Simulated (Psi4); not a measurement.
**Run report: BNH6, molecular dynamics (part 1 of 2)**

- system: BNH6
- method: r2SCAN/cc-pVTZ, RKS, dispersion D4 (Psi4 1.11)

The geometry comes from this level: PBE0-D4/def2-TZVP (4 decimals).

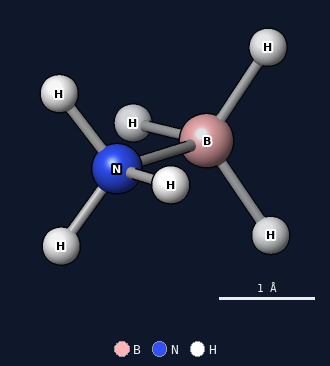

*The structure as given in the input (ball-and-stick view, seen at a tilt).*

Bond lengths as drawn: B–H 1.21 Å, B–N 1.64 Å and H–N 1.01 Å.

Input file (run_ase.py)
```python
import numpy as np
from ase.calculators.psi4 import Psi4
from ase.io import read
from ase import units
from ase.md.velocitydistribution import MaxwellBoltzmannDistribution, Stationary
from ase.md.verlet import VelocityVerlet

mol = read('bh6n.sdf')
calc = Psi4(atoms=mol, method='r2scan-d4', basis='cc-pVTZ', memory='1600MB', num_threads=1, charge=0, multiplicity=1, label='calc')
mol.calc = calc

MaxwellBoltzmannDistribution(mol, temperature_K=300.0, rng=np.random.default_rng(62))
Stationary(mol)
dyn = VelocityVerlet(mol, 1.0 * units.fs)
def show():
    ep, ek = mol.get_potential_energy(), mol.get_kinetic_energy()
    print(f'step {dyn.nsteps:3d}  Epot {ep:14.6f}  Ekin {ek:9.6f}  Etot {ep + ek:14.6f} eV  T {mol.get_temperature():7.1f} K')
dyn.attach(show)
dyn.run(15)
```

File bh6n.sdf
```

     RDKit          3D

  8  7  0  0  0  0  0  0  0  0999 V2000
   -0.1913    0.2508   -0.7754 B   0  0  0  0  0  0  0  0  0  0  0  0
    0.2065   -0.2551    0.7317 N   0  0  0  0  0  0  0  0  0  0  0  0
   -0.0782   -0.7284   -1.4810 H   0  0  0  0  0  0  0  0  0  0  0  0
   -1.3326    0.6497   -0.6872 H   0  0  0  0  0  0  0  0  0  0  0  0
    0.6044    1.1266   -1.0384 H   0  0  0  0  0  0  0  0  0  0  0  0
    0.1408    0.5070    1.3987 H   0  0  0  0  0  0  0  0  0  0  0  0
    1.1566   -0.6113    0.7553 H   0  0  0  0  0  0  0  0  0  0  0  0
   -0.4140   -0.9965    1.0405 H   0  0  0  0  0  0  0  0  0  0  0  0
  2  1  1  0
  3  1  1  0
  4  1  1  0
  5  1  1  0
  6  2  1  0
  7  2  1  0
  8  2  1  0
M  CHG  2   1  -1   2   1
M  END
$$$$
```

Run on 1 thread of AMD EPYC (Zen 5), 32 GiB of memory available, shared host.

Launch command:
```bash
python run_ase.py
```

Log
```
gradient() will perform analytic gradient computation.

   => Loading Basis Set <=

    Name: CC-PVTZ
    Role: ORBITAL
    Keyword: BASIS

   => R2SCAN-D4(BJ,EEQ)ATM: Empirical Dispersion <=

        a1 =       0.515592
        a2 =       5.773429
       alp =      16.000000
        s6 =       1.000000
        s8 =       0.601875
        s9 =       1.000000
        ga =       3.000000
        gc =       2.000000
        wf =       6.000000

         ---------------------------------------------------------
                                   SCF
                              RKS Reference
                        1 Threads,   1525 MiB Core
         ---------------------------------------------------------

  ==> Geometry <==

    Molecular point group: c1
    Full point group: C1

    Geometry (in Angstrom), charge = 0, multiplicity = 1:

       Center              X                  Y                   Z               Mass
    ------------   -----------------  -----------------  -----------------  -----------------
         B           -0.211406233211     0.220663304666    -0.885100768674    11.009305360000
         N            0.186088347227    -0.187725566967     0.725484707367    14.003074004430
         H           -0.177392867715    -0.846739013174    -1.553157481153     1.007825032230
         H           -1.311804414248     0.688741272162    -0.752556077799     1.007825032230
         H            0.618709558811     1.061532843612    -1.218339317698     1.007825032230
         H            0.062730975780     0.703333080709     1.202307823618     1.007825032230
         H            1.098323405125    -0.604847404775     0.843959757053     1.007825032230
         H           -0.566778413017    -0.804183557216     1.066333509829     1.007825032230

  Running in c1 symmetry.

  Rotational constants: A =      2.37170  B =      0.56661  C =      0.56414 [cm^-1]
  Rotational constants: A =  71101.69527  B =  16986.64291  C =  16912.55908 [MHz]
  Nuclear repulsion =   39.941998676484403

  Charge       = 0
  Multiplicity = 1
  Electrons    = 18
  Nalpha       = 9
  Nbeta        = 9

  ==> Algorithm <==

  SCF Algorithm Type is DF.
  DIIS enabled.
  MOM disabled.
  Fractional occupation disabled.
  Guess Type is SAD.
  Energy threshold   = 1.00e-08
  Density threshold  = 1.00e-08
  Integral threshold = 1.00e-12

  ==> Primary Basis <==

  Basis Set: CC-PVTZ
    Blend: CC-PVTZ
    Number of shells: 56
    Number of basis functions: 144
    Number of Cartesian functions: 160
    Spherical Harmonics?: true
    Max angular momentum: 3

  ==> DFT Potential <==

   => LibXC <=

    Version 7.1.2

   => Composite Functional: R2SCAN-D4BJEEQATM <=

    r2SCAN Meta-GGA XC Functional  (0.1021/acs.jpclett.0c02405)

    Deriv               =              1
    GGA                 =           TRUE
    Meta                =           TRUE

    Exchange Hybrid     =          FALSE
    MP2 Hybrid          =          FALSE

   => Exchange Functionals <=

    1.0000   XC_MGGA_X_R2SCAN

   => Correlation Functionals <=

    1.0000   XC_MGGA_C_R2SCAN

   => LibXC Density Thresholds  <==

    XC_MGGA_C_R2SCAN:  1.00E-15
    XC_MGGA_X_R2SCAN:  1.00E-11

   => Molecular Quadrature <=

    Radial Scheme          =       TREUTLER
    Pruning Scheme         =           NONE
    Nuclear Scheme         =       TREUTLER

    Blocking Scheme        =         OCTREE
    BS radius alpha        =              1
    Pruning alpha          =              1
    Radial Points          =             75
    Spherical Points       =            302
    Total Points           =         173698
    Total Blocks           =           1354
    Max Points             =            256
    Max Functions          =            144
    Weights Tolerance      =       1.00E-15

   => Loading Basis Set <=

    Name: (CC-PVTZ AUX)
    Role: JKFIT
    Keyword: DF_BASIS_SCF

  ==> Integral Setup <==

  DFHelper Memory: AOs need 0.057 GiB; user supplied 0.057 GiB.
  SCF_SUBTYPE=INCORE selected. In-core MEM_DF algorithm will be used.
  Using in-core AOs.

  ==> MemDFJK: Density-Fitted J/K Matrices <==

    J tasked:                   Yes
    K tasked:                    No
    wK tasked:                   No
    Memory [MiB]:                58
    Algorithm:                 Core
    Schwarz Cutoff:           1E-12
    Mask sparsity (%):       0.0000
    Fitting Condition:        1E-10

   => Auxiliary Basis Set <=

  Basis Set: (CC-PVTZ AUX)
    Blend: CC-PVTZ-JKFIT
    Number of shells: 110
    Number of basis functions: 338
    Number of Cartesian functions: 402
    Spherical Harmonics?: true
    Max angular momentum: 4

  Cached 50.0% of DFT collocation blocks in 0.797 [GiB].

  Minimum eigenvalue in the overlap matrix is 1.0598607843E-03.
  Reciprocal condition number of the overlap matrix is 1.4233952008E-04.
    Using symmetric orthogonalization.

  ==> Pre-Iterations <==

  SCF Guess: Superposition of Atomic Densities via on-the-fly atomic UHF (no occupation information).

   -------------------------
    Irrep   Nso     Nmo
   -------------------------
     A        144     144
   -------------------------
    Total     144     144
   -------------------------

  ==> Iterations <==

                           Total Energy        Delta E     RMS |[F,P]|

   @DF-RKS iter SAD:   -82.58368891362983   -8.25837e+01   0.00000e+00
   @DF-RKS iter   1:   -82.87344302568138   -2.89754e-01   5.50015e-03 DIIS/ADIIS
   @DF-RKS iter   2:   -82.66232596335550    2.11117e-01   7.04535e-03 DIIS/ADIIS
   @DF-RKS iter   3:   -83.17785439622307   -5.15528e-01   8.04561e-04 DIIS/ADIIS
   @DF-RKS iter   4:   -83.18351458529990   -5.66019e-03   3.26601e-04 DIIS/ADIIS
   @DF-RKS iter   5:   -83.18480129866425   -1.28671e-03   4.48978e-05 DIIS
   @DF-RKS iter   6:   -83.18482417178504   -2.28731e-05   8.88477e-06 DIIS
   @DF-RKS iter   7:   -83.18482507022010   -8.98435e-07   6.95951e-07 DIIS
   @DF-RKS iter   8:   -83.18482507553233   -5.31223e-09   1.83229e-07 DIIS
   @DF-RKS iter   9:   -83.18482507598132   -4.48992e-10   3.64739e-08 DIIS
   @DF-RKS iter  10:   -83.18482507599694   -1.56177e-11   1.07680e-08 DIIS
   @DF-RKS iter  11:   -83.18482507599843   -1.49214e-12   8.25520e-10 DIIS
  Energy and wave function converged.

  ==> Post-Iterations <==

   Electrons on quadrature grid:
      Ntotal   =   17.9999947031 ; deviation = -5.297e-06

    Orbital Energies [Eh]
    ---------------------

    Doubly Occupied:

       1A    -14.238732     2A     -6.565167     3A     -0.908046
       4A     -0.529573     5A     -0.508138     6A     -0.465643
       7A     -0.322958     8A     -0.251344     9A     -0.247202

    Virtual:

      10A      0.001852    11A      0.076828    12A      0.082425
      13A      0.124594    14A      0.147811    15A      0.156659
      16A      0.163402    17A      0.214926    18A      0.217117
      19A      0.241739    20A      0.279366    21A      0.292546
      22A      0.357237    23A      0.415918    24A      0.427435
      25A      0.445749    26A      0.472395    27A      0.476760
      28A      0.494695    29A      0.495773    30A      0.522624
      31A      0.550334    32A      0.728233    33A      0.730042
      34A      0.762366    35A      0.776261    36A      0.787147
      37A      0.815633    38A      0.838548    39A      0.901621
      40A      0.983774    41A      1.002483    42A      1.067113
      43A      1.147868    44A      1.186525    45A      1.200204
      46A      1.208997    47A      1.270259    48A      1.281726
      49A      1.298109    50A      1.346190    51A      1.394050
      52A      1.411970    53A      1.497430    54A      1.509696
      55A      1.525827    56A      1.531585    57A      1.552856
      58A      1.653494    59A      1.670275    60A      1.677681
      61A      1.857146    62A      1.869996    63A      1.959099
      64A      1.975876    65A      2.112717    66A      2.129269
      67A      2.143063    68A      2.151962    69A      2.191555
      70A      2.213129    71A      2.380902    72A      2.578938
      73A      2.590993    74A      2.647126    75A      2.663527
      76A      2.667803    77A      2.915893    78A      2.943653
      79A      3.074618    80A      3.200946    81A      3.235678
      82A      3.264084    83A      3.293893    84A      3.321721
      85A      3.337319    86A      3.357643    87A      3.401439
      88A      3.453448    89A      3.472068    90A      3.543668
      91A      3.572164    92A      3.610195    93A      3.663055
      94A      3.677585    95A      3.814099    96A      3.850676
      97A      3.874327    98A      3.957207    99A      3.971694
     100A      4.009237   101A      4.026788   102A      4.037265
     103A      4.053016   104A      4.069527   105A      4.105296
     106A      4.123723   107A      4.138963   108A      4.225587
     109A      4.247420   110A      4.289755   111A      4.320123
     112A      4.331614   113A      4.347974   114A      4.415027
     115A      4.445590   116A      4.526731   117A      4.606840
     118A      4.644504   119A      4.667930   120A      4.697913
     121A      4.726440   122A      4.907856   123A      4.915538
     124A      4.932653   125A      4.954931   126A      5.036808
     127A      5.065236   128A      5.072657   129A      5.098702
     130A      5.119192   131A      5.451996   132A      5.483625
     133A      5.562619   134A      5.716453   135A      5.824182
     136A      5.948096   137A      6.055780   138A      6.110227
     139A      6.175599   140A      6.263611   141A      6.909079
     142A      6.959484   143A     10.432798   144A     13.848083

    Final Occupation by Irrep:
              A
    DOCC [     9 ]
    NA   [     9 ]
    NB   [     9 ]

  @DF-RKS Final Energy:   -83.18482507599843

   => Energetics <=

    Nuclear Repulsion Energy =             39.9419986764844026
    One-Electron Energy =                -189.5851678710859005
    Two-Electron Energy =                  79.5823963505205825
    DFT Exchange-Correlation Energy =     -13.1234195827343640
    Empirical Dispersion Energy =          -0.0006326491831452
    VV10 Nonlocal Energy =                  0.0000000000000000
    Total Energy =                        -83.1848250759984325

Computation Completed

Properties will be evaluated at   0.000000,   0.000000,   0.000000 [a0]

Properties computed using the SCF density matrix

 Multipole Moments:

 ------------------------------------------------------------------------------------
     Multipole            Electronic (a.u.)      Nuclear  (a.u.)        Total (a.u.)
 ------------------------------------------------------------------------------------

 L = 1.  Multiply by 2.5417464519 to convert [e a0] to [Debye]
 Dipole X            :          0.4683461           -0.0578719            0.4104742
 Dipole Y            :         -0.4244656           -0.0244251           -0.4488907
 Dipole Z            :          1.5129233            0.4562504            1.9691737
 Magnitude           :                                                    2.0609797

 ------------------------------------------------------------------------------------

	total time  =         19 seconds =       0.32 minutes

         ------------------------------------------------------------
                                   SCF GRAD
         ------------------------------------------------------------

  ==> Geometry <==

    Molecular point group: c1
    Full point group: C1

    Geometry (in Angstrom), charge = 0, multiplicity = 1:
```
